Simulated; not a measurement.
AlH₅SO: molecular dynamics (part 1 of 3)

System: AlH₅SO.
Method: RKS BHLYP-D4/def2-TZVP.

It belongs to a series of runs on one base structure; here: dynamics from the highest image of the converged band. Figures and captions count atoms from 1; the log counts them from 0 in places.

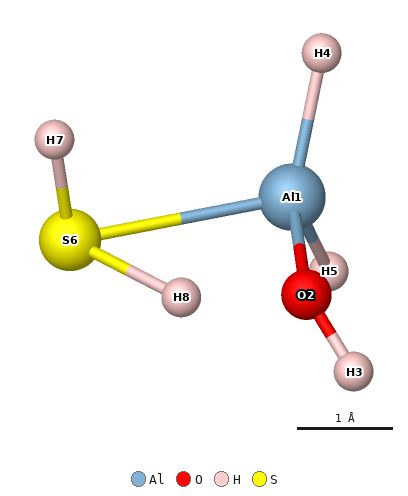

**Figure 1.** The structure as given in the input (ball-and-stick view, seen at a tilt; atoms are numbered from 1 in the order of the input). Sticks mark near contacts.

Input file
```yaml
crystal:
  periodic: [false, false, false]
  atoms:
    - { symbol: Al, position_ang: [0.061984, 0.286689, 0.162186] }
    - { symbol: O, position_ang: [-0.248132, -0.124585, 1.900603] }
    - { symbol: H, position_ang: [-0.956176, -0.67234, 2.221243] }
    - { symbol: H, position_ang: [1.538843, 0.037567, -0.295188] }
    - { symbol: H, position_ang: [-1.19613, 0.034251, -0.742378] }
    - { symbol: S, position_ang: [-0.119907, 2.499009, 1.171091] }
    - { symbol: H, position_ang: [1.173269, 2.618125, 1.47383] }
    - { symbol: H, position_ang: [-0.321652, 1.193384, 1.999514] }
basis:
  gaussian: { orbitals: def2-TZVP }
hamiltonian:
  xc: { name: BHLYP }
  dispersion: d4
md:
  timestep: 0.5
  n_steps: 200
  ensemble: nve
  temperature: 100.0
  initial_velocities: maxwell_boltzmann
  seed: 6657
```

Launched with:
```bash
dft run input.yaml --threads 4 --pin off --max-ram 5120MiB --backend cpu --events-out ev --progress --plain --runs-dir out
```

Log
```
Engine: dft, aarch64-unknown-linux-gnu
Functional definition: BHLYP
  parameter a = 0.5
  exchange = (1 - a)*b88_x + a*exact_x
  correlation = lyp_c
983 factors; their error is unknown
mean field evaluation 1: about -19558.5025 eV, gradient 4.7e1 eV
mean field evaluation 2: about -19556.2932 eV, gradient 5.9e1 eV
mean field evaluation 4: about -19562.0867 eV, gradient 1.5e0 eV
mean field evaluation 8: about -19562.1821 eV, gradient 2.5e-1 eV
mean field evaluation 16: about -19562.1822 eV, gradient 3.5e-5 eV
mean field -19562.18216545 eV, -718.8969348570 hartree, gradient 3.5e-5 eV, S^2 0.000000; 0 other end points of the search recorded, 0 dependent functions left out
the calculation of the forces begins
reference -19562.18233986 eV, -718.8969412665 hartree; 21, 21 occupied and 114, 114 virtual orbitals, 983 factors
md step     0: t =     0.00 fs  T =   100.0 K  F+E_penalty+E_count = -19562.36703034 eV  E_kin = 0.077556 eV  conserved = -19562.28947434 eV  (25 SCF iters)
these checks for a lower state are left out or cut short: starts, cluster_reference, orbital_swaps, neighbouring_geometries, increment
983 factors; their error is unknown
mean field -19562.18106342 eV, -718.8968943581 hartree, gradient 1.2e-5 eV, S^2 0.000000; 0 other end points of the search recorded, 0 dependent functions left out
the calculation of the forces begins
reference -19562.18123804 eV, -718.8969007754 hartree; 21, 21 occupied and 114, 114 virtual orbitals, 983 factors
md step     1: t =     0.50 fs  T =    98.5 K  F+E_penalty+E_count = -19562.36583971 eV  E_kin = 0.076385 eV  conserved = -19562.28945517 eV  (32 SCF iters)
[... from here on the SCF iterations and repeated set-up lines of each step are left out, up to the last step ...]
md step     2: t =     1.00 fs  T =    94.3 K  F+E_penalty+E_count = -19562.36257362 eV  E_kin = 0.073163 eV  conserved = -19562.28941016 eV  (32 SCF iters)
md step     3: t =     1.50 fs  T =    88.4 K  F+E_penalty+E_count = -19562.35792746 eV  E_kin = 0.068577 eV  conserved = -19562.28935047 eV  (32 SCF iters)
md step     4: t =     2.00 fs  T =    81.9 K  F+E_penalty+E_count = -19562.35283293 eV  E_kin = 0.063544 eV  conserved = -19562.28928849 eV  (32 SCF iters)
md step     5: t =     2.50 fs  T =    76.1 K  F+E_penalty+E_count = -19562.34826307 eV  E_kin = 0.059029 eV  conserved = -19562.28923388 eV  (32 SCF iters)
md step     6: t =     3.00 fs  T =    72.1 K  F+E_penalty+E_count = -19562.34507865 eV  E_kin = 0.055888 eV  conserved = -19562.28919110 eV  (32 SCF iters)
md step     7: t =     3.50 fs  T =    70.7 K  F+E_penalty+E_count = -19562.34395574 eV  E_kin = 0.054796 eV  conserved = -19562.28915928 eV  (32 SCF iters)
md step     8: t =     4.00 fs  T =    72.5 K  F+E_penalty+E_count = -19562.34539855 eV  E_kin = 0.056265 eV  conserved = -19562.28913384 eV  (32 SCF iters)
md step     9: t =     4.50 fs  T =    78.3 K  F+E_penalty+E_count = -19562.34981047 eV  E_kin = 0.060701 eV  conserved = -19562.28910948 eV  (32 SCF iters)
md step    10: t =     5.00 fs  T =    88.3 K  F+E_penalty+E_count = -19562.35757696 eV  E_kin = 0.068494 eV  conserved = -19562.28908325 eV  (32 SCF iters)
md step    11: t =     5.50 fs  T =   103.2 K  F+E_penalty+E_count = -19562.36911565 eV  E_kin = 0.080060 eV  conserved = -19562.28905594 eV  (32 SCF iters)
md step    12: t =     6.00 fs  T =   123.6 K  F+E_penalty+E_count = -19562.38487121 eV  E_kin = 0.095839 eV  conserved = -19562.28903199 eV  (32 SCF iters)
md step    13: t =     6.50 fs  T =   149.9 K  F+E_penalty+E_count = -19562.40525788 eV  E_kin = 0.116239 eV  conserved = -19562.28901906 eV  (32 SCF iters)
md step    14: t =     7.00 fs  T =   182.5 K  F+E_penalty+E_count = -19562.43055759 eV  E_kin = 0.141527 eV  conserved = -19562.28903021 eV  (30 SCF iters)
md step    15: t =     7.50 fs  T =   221.3 K  F+E_penalty+E_count = -19562.46074613 eV  E_kin = 0.171656 eV  conserved = -19562.28909005 eV  (27 SCF iters)
md step    16: t =     8.00 fs  T =   265.5 K  F+E_penalty+E_count = -19562.49516157 eV  E_kin = 0.205918 eV  conserved = -19562.28924365 eV  (31 SCF iters)
md step    17: t =     8.50 fs  T =   312.5 K  F+E_penalty+E_count = -19562.53189756 eV  E_kin = 0.242337 eV  conserved = -19562.28956060 eV  (31 SCF iters)
md step    18: t =     9.00 fs  T =   356.9 K  F+E_penalty+E_count = -19562.56689632 eV  E_kin = 0.276782 eV  conserved = -19562.29011461 eV  (31 SCF iters, 3 dispersion substeps)
md step    19: t =     9.50 fs  T =   389.6 K  F+E_penalty+E_count = -19562.59308621 eV  E_kin = 0.302175 eV  conserved = -19562.29091149 eV  (31 SCF iters, 3 dispersion substeps)
md step    20: t =    10.00 fs  T =   398.3 K  F+E_penalty+E_count = -19562.60067545 eV  E_kin = 0.308932 eV  conserved = -19562.29174366 eV  (31 SCF iters, 3 dispersion substeps)
md step    21: t =    10.50 fs  T =   372.1 K  F+E_penalty+E_count = -19562.58063293 eV  E_kin = 0.288575 eV  conserved = -19562.29205786 eV  (31 SCF iters, 3 dispersion substeps)
md step    22: t =    11.00 fs  T =   311.6 K  F+E_penalty+E_count = -19562.53281982 eV  E_kin = 0.241669 eV  conserved = -19562.29115055 eV  (31 SCF iters, 3 dispersion substeps)
md step    23: t =    11.50 fs  T =   240.0 K  F+E_penalty+E_count = -19562.47515606 eV  E_kin = 0.186143 eV  conserved = -19562.28901278 eV  (31 SCF iters, 3 dispersion substeps)
md step    24: t =    12.00 fs  T =   199.4 K  F+E_penalty+E_count = -19562.44175631 eV  E_kin = 0.154633 eV  conserved = -19562.28712319 eV  (32 SCF iters, 3 dispersion substeps)
md step    25: t =    12.50 fs  T =   223.6 K  F+E_penalty+E_count = -19562.46078715 eV  E_kin = 0.173424 eV  conserved = -19562.28736289 eV  (32 SCF iters, 3 dispersion substeps)
md step    26: t =    13.00 fs  T =   308.0 K  F+E_penalty+E_count = -19562.52851004 eV  E_kin = 0.238869 eV  conserved = -19562.28964109 eV  (32 SCF iters, 3 dispersion substeps)
md step    27: t =    13.50 fs  T =   411.1 K  F+E_penalty+E_count = -19562.61076902 eV  E_kin = 0.318794 eV  conserved = -19562.29197463 eV  (31 SCF iters, 3 dispersion substeps)
md step    28: t =    14.00 fs  T =   487.2 K  F+E_penalty+E_count = -19562.67078346 eV  E_kin = 0.377884 eV  conserved = -19562.29289943 eV  (31 SCF iters, 3 dispersion substeps)
md step    29: t =    14.50 fs  T =   514.2 K  F+E_penalty+E_count = -19562.69126671 eV  E_kin = 0.398793 eV  conserved = -19562.29247338 eV  (31 SCF iters, 3 dispersion substeps)
md step    30: t =    15.00 fs  T =   495.1 K  F+E_penalty+E_count = -19562.67545007 eV  E_kin = 0.384010 eV  conserved = -19562.29144000 eV  (31 SCF iters, 3 dispersion substeps)
md step    31: t =    15.50 fs  T =   447.0 K  F+E_penalty+E_count = -19562.63703707 eV  E_kin = 0.346650 eV  conserved = -19562.29038708 eV  (31 SCF iters, 3 dispersion substeps)
md step    32: t =    16.00 fs  T =   389.1 K  F+E_penalty+E_count = -19562.59128762 eV  E_kin = 0.301732 eV  conserved = -19562.28955563 eV  (32 SCF iters, 3 dispersion substeps)
md step    33: t =    16.50 fs  T =   337.7 K  F+E_penalty+E_count = -19562.55085810 eV  E_kin = 0.261887 eV  conserved = -19562.28897160 eV  (28 SCF iters, 3 dispersion substeps)
md step    34: t =    17.00 fs  T =   304.7 K  F+E_penalty+E_count = -19562.52493779 eV  E_kin = 0.236345 eV  conserved = -19562.28859285 eV  (32 SCF iters, 3 dispersion substeps)
md step    35: t =    17.50 fs  T =   298.1 K  F+E_penalty+E_count = -19562.51959184 eV  E_kin = 0.231202 eV  conserved = -19562.28839018 eV  (32 SCF iters, 3 dispersion substeps)
md step    36: t =    18.00 fs  T =   321.9 K  F+E_penalty+E_count = -19562.53805863 eV  E_kin = 0.249680 eV  conserved = -19562.28837896 eV  (32 SCF iters, 3 dispersion substeps)
md step    37: t =    18.50 fs  T =   376.3 K  F+E_penalty+E_count = -19562.58046683 eV  E_kin = 0.291837 eV  conserved = -19562.28863030 eV  (32 SCF iters, 3 dispersion substeps)
md step    38: t =    19.00 fs  T =   455.8 K  F+E_penalty+E_count = -19562.64279503 eV  E_kin = 0.353527 eV  conserved = -19562.28926843 eV  (31 SCF iters, 3 dispersion substeps)
md step    39: t =    19.50 fs  T =   547.7 K  F+E_penalty+E_count = -19562.71517992 eV  E_kin = 0.424749 eV  conserved = -19562.29043058 eV  (31 SCF iters, 3 dispersion substeps)
md step    40: t =    20.00 fs  T =   629.5 K  F+E_penalty+E_count = -19562.78033058 eV  E_kin = 0.488207 eV  conserved = -19562.29212370 eV  (31 SCF iters, 3 dispersion substeps)
md step    41: t =    20.50 fs  T =   671.1 K  F+E_penalty+E_count = -19562.81435393 eV  E_kin = 0.520441 eV  conserved = -19562.29391285 eV  (31 SCF iters, 3 dispersion substeps)
md step    42: t =    21.00 fs  T =   644.6 K  F+E_penalty+E_count = -19562.79450353 eV  E_kin = 0.499914 eV  conserved = -19562.29458969 eV  (31 SCF iters, 3 dispersion substeps)
md step    43: t =    21.50 fs  T =   547.9 K  F+E_penalty+E_count = -19562.71754652 eV  E_kin = 0.424930 eV  conserved = -19562.29261695 eV  (31 SCF iters, 3 dispersion substeps)
md step    44: t =    22.00 fs  T =   427.6 K  F+E_penalty+E_count = -19562.61990831 eV  E_kin = 0.331625 eV  conserved = -19562.28828307 eV  (31 SCF iters, 3 dispersion substeps)
md step    45: t =    22.50 fs  T =   365.5 K  F+E_penalty+E_count = -19562.56881088 eV  E_kin = 0.283444 eV  conserved = -19562.28536733 eV  (32 SCF iters, 3 dispersion substeps)
md step    46: t =    23.00 fs  T =   412.3 K  F+E_penalty+E_count = -19562.60699451 eV  E_kin = 0.319756 eV  conserved = -19562.28723884 eV  (32 SCF iters, 3 dispersion substeps)
md step    47: t =    23.50 fs  T =   535.5 K  F+E_penalty+E_count = -19562.70704656 eV  E_kin = 0.415300 eV  conserved = -19562.29174611 eV  (31 SCF iters, 3 dispersion substeps)
md step    48: t =    24.00 fs  T =   652.3 K  F+E_penalty+E_count = -19562.80049578 eV  E_kin = 0.505926 eV  conserved = -19562.29456988 eV  (31 SCF iters, 3 dispersion substeps)
md step    49: t =    24.50 fs  T =   702.5 K  F+E_penalty+E_count = -19562.83930041 eV  E_kin = 0.544805 eV  conserved = -19562.29449513 eV  (31 SCF iters, 3 dispersion substeps)
md step    50: t =    25.00 fs  T =   676.9 K  F+E_penalty+E_count = -19562.81780058 eV  E_kin = 0.524966 eV  conserved = -19562.29283446 eV  (31 SCF iters, 3 dispersion substeps)
md step    51: t =    25.50 fs  T =   600.6 K  F+E_penalty+E_count = -19562.75675015 eV  E_kin = 0.465781 eV  conserved = -19562.29096878 eV  (27 SCF iters, 3 dispersion substeps)
md step    52: t =    26.00 fs  T =   507.2 K  F+E_penalty+E_count = -19562.68286481 eV  E_kin = 0.393360 eV  conserved = -19562.28950498 eV  (31 SCF iters, 3 dispersion substeps)
md step    53: t =    26.50 fs  T =   425.4 K  F+E_penalty+E_count = -19562.61843020 eV  E_kin = 0.329901 eV  conserved = -19562.28852888 eV  (32 SCF iters, 3 dispersion substeps)
md step    54: t =    27.00 fs  T =   375.1 K  F+E_penalty+E_count = -19562.57886678 eV  E_kin = 0.290900 eV  conserved = -19562.28796704 eV  (32 SCF iters, 3 dispersion substeps)
md step    55: t =    27.50 fs  T =   368.0 K  F+E_penalty+E_count = -19562.57319391 eV  E_kin = 0.285416 eV  conserved = -19562.28777759 eV  (32 SCF iters, 3 dispersion substeps)
md step    56: t =    28.00 fs  T =   407.9 K  F+E_penalty+E_count = -19562.60439018 eV  E_kin = 0.316376 eV  conserved = -19562.28801435 eV  (31 SCF iters, 3 dispersion substeps)
md step    57: t =    28.50 fs  T =   489.6 K  F+E_penalty+E_count = -19562.66854926 eV  E_kin = 0.379724 eV  conserved = -19562.28882531 eV  (31 SCF iters, 3 dispersion substeps)
md step    58: t =    29.00 fs  T =   596.3 K  F+E_penalty+E_count = -19562.75287230 eV  E_kin = 0.462493 eV  conserved = -19562.29037973 eV  (31 SCF iters, 3 dispersion substeps)
md step    59: t =    29.50 fs  T =   697.7 K  F+E_penalty+E_count = -19562.83378373 eV  E_kin = 0.541141 eV  conserved = -19562.29264269 eV  (31 SCF iters, 3 dispersion substeps)
md step    60: t =    30.00 fs  T =   752.8 K  F+E_penalty+E_count = -19562.87877761 eV  E_kin = 0.583860 eV  conserved = -19562.29491725 eV  (31 SCF iters, 3 dispersion substeps)
md step    61: t =    30.50 fs  T =   726.0 K  F+E_penalty+E_count = -19562.85851538 eV  E_kin = 0.563064 eV  conserved = -19562.29545138 eV  (31 SCF iters, 3 dispersion substeps)
md step    62: t =    31.00 fs  T =   619.7 K  F+E_penalty+E_count = -19562.77297531 eV  E_kin = 0.480579 eV  conserved = -19562.29239610 eV  (31 SCF iters, 3 dispersion substeps)
md step    63: t =    31.50 fs  T =   499.5 K  F+E_penalty+E_count = -19562.67449416 eV  E_kin = 0.387423 eV  conserved = -19562.28707159 eV  (31 SCF iters, 3 dispersion substeps)
md step    64: t =    32.00 fs  T =   461.7 K  F+E_penalty+E_count = -19562.64308675 eV  E_kin = 0.358110 eV  conserved = -19562.28497660 eV  (32 SCF iters, 3 dispersion substeps)
md step    65: t =    32.50 fs  T =   541.9 K  F+E_penalty+E_count = -19562.70897836 eV  E_kin = 0.420259 eV  conserved = -19562.28871981 eV  (31 SCF iters, 3 dispersion substeps)
md step    66: t =    33.00 fs  T =   675.7 K  F+E_penalty+E_count = -19562.81783382 eV  E_kin = 0.524050 eV  conserved = -19562.29378370 eV  (31 SCF iters, 3 dispersion substeps)
md step    67: t =    33.50 fs  T =   768.3 K  F+E_penalty+E_count = -19562.89154420 eV  E_kin = 0.595856 eV  conserved = -19562.29568863 eV  (31 SCF iters, 3 dispersion substeps)
md step    68: t =    34.00 fs  T =   773.2 K  F+E_penalty+E_count = -19562.89415652 eV  E_kin = 0.599659 eV  conserved = -19562.29449759 eV  (31 SCF iters, 3 dispersion substeps)
md step    69: t =    34.50 fs  T =   702.4 K  F+E_penalty+E_count = -19562.83693943 eV  E_kin = 0.544770 eV  conserved = -19562.29216973 eV  (47 SCF iters, 3 dispersion substeps)
md step    70: t =    35.00 fs  T =   595.6 K  F+E_penalty+E_count = -19562.75192756 eV  E_kin = 0.461888 eV  conserved = -19562.29003977 eV  (31 SCF iters, 3 dispersion substeps)
md step    71: t =    35.50 fs  T =   493.1 K  F+E_penalty+E_count = -19562.67095791 eV  E_kin = 0.382414 eV  conserved = -19562.28854387 eV  (32 SCF iters, 3 dispersion substeps)
md step    72: t =    36.00 fs  T =   425.1 K  F+E_penalty+E_count = -19562.61740051 eV  E_kin = 0.329698 eV  conserved = -19562.28770241 eV  (32 SCF iters, 3 dispersion substeps)
md step    73: t =    36.50 fs  T =   409.0 K  F+E_penalty+E_count = -19562.60470729 eV  E_kin = 0.317235 eV  conserved = -19562.28747268 eV  (32 SCF iters, 3 dispersion substeps)
md step    74: t =    37.00 fs  T =   449.5 K  F+E_penalty+E_count = -19562.63652353 eV  E_kin = 0.348637 eV  conserved = -19562.28788625 eV  (32 SCF iters, 3 dispersion substeps)
md step    75: t =    37.50 fs  T =   537.8 K  F+E_penalty+E_count = -19562.70611482 eV  E_kin = 0.417058 eV  conserved = -19562.28905677 eV  (32 SCF iters, 3 dispersion substeps)
md step    76: t =    38.00 fs  T =   649.7 K  F+E_penalty+E_count = -19562.79498042 eV  E_kin = 0.503907 eV  conserved = -19562.29107339 eV  (31 SCF iters, 3 dispersion substeps)
md step    77: t =    38.50 fs  T =   746.3 K  F+E_penalty+E_count = -19562.87246294 eV  E_kin = 0.578763 eV  conserved = -19562.29369994 eV  (31 SCF iters, 3 dispersion substeps)
md step    78: t =    39.00 fs  T =   780.3 K  F+E_penalty+E_count = -19562.90105049 eV  E_kin = 0.605203 eV  conserved = -19562.29584799 eV  (31 SCF iters, 3 dispersion substeps)
md step    79: t =    39.50 fs  T =   720.9 K  F+E_penalty+E_count = -19562.85450736 eV  E_kin = 0.559125 eV  conserved = -19562.29538207 eV  (31 SCF iters, 3 dispersion substeps)
md step    80: t =    40.00 fs  T =   590.4 K  F+E_penalty+E_count = -19562.74876113 eV  E_kin = 0.457852 eV  conserved = -19562.29090871 eV  (31 SCF iters, 3 dispersion substeps)
md step    81: t =    40.50 fs  T =   478.3 K  F+E_penalty+E_count = -19562.65648956 eV  E_kin = 0.370970 eV  conserved = -19562.28551975 eV  (31 SCF iters, 3 dispersion substeps)
md step    82: t =    41.00 fs  T =   479.8 K  F+E_penalty+E_count = -19562.65749559 eV  E_kin = 0.372114 eV  conserved = -19562.28538199 eV  (32 SCF iters, 3 dispersion substeps)
md step    83: t =    41.50 fs  T =   597.0 K  F+E_penalty+E_count = -19562.75370468 eV  E_kin = 0.463012 eV  conserved = -19562.29069305 eV  (31 SCF iters, 3 dispersion substeps)
md step    84: t =    42.00 fs  T =   736.5 K  F+E_penalty+E_count = -19562.86654961 eV  E_kin = 0.571185 eV  conserved = -19562.29536486 eV  (31 SCF iters, 3 dispersion substeps)
md step    85: t =    42.50 fs  T =   805.3 K  F+E_penalty+E_count = -19562.92063716 eV  E_kin = 0.624551 eV  conserved = -19562.29608643 eV  (31 SCF iters, 3 dispersion substeps)
md step    86: t =    43.00 fs  T =   776.3 K  F+E_penalty+E_count = -19562.89621414 eV  E_kin = 0.602099 eV  conserved = -19562.29411545 eV  (31 SCF iters, 3 dispersion substeps)
md step    87: t =    43.50 fs  T =   677.2 K  F+E_penalty+E_count = -19562.81674186 eV  E_kin = 0.525189 eV  conserved = -19562.29155294 eV  (31 SCF iters, 3 dispersion substeps)
md step    88: t =    44.00 fs  T =   553.5 K  F+E_penalty+E_count = -19562.71871967 eV  E_kin = 0.429244 eV  conserved = -19562.28947535 eV  (31 SCF iters, 3 dispersion substeps)
```

Run time: the BHLYP-D4/def2-TZVP dynamics run behind this (8 atoms in its input) took 4.5 min (wall time) on 4 threads of Arm Neoverse V1, with a peak memory of 0.35 GiB. The host was shared, and the program was a development build.
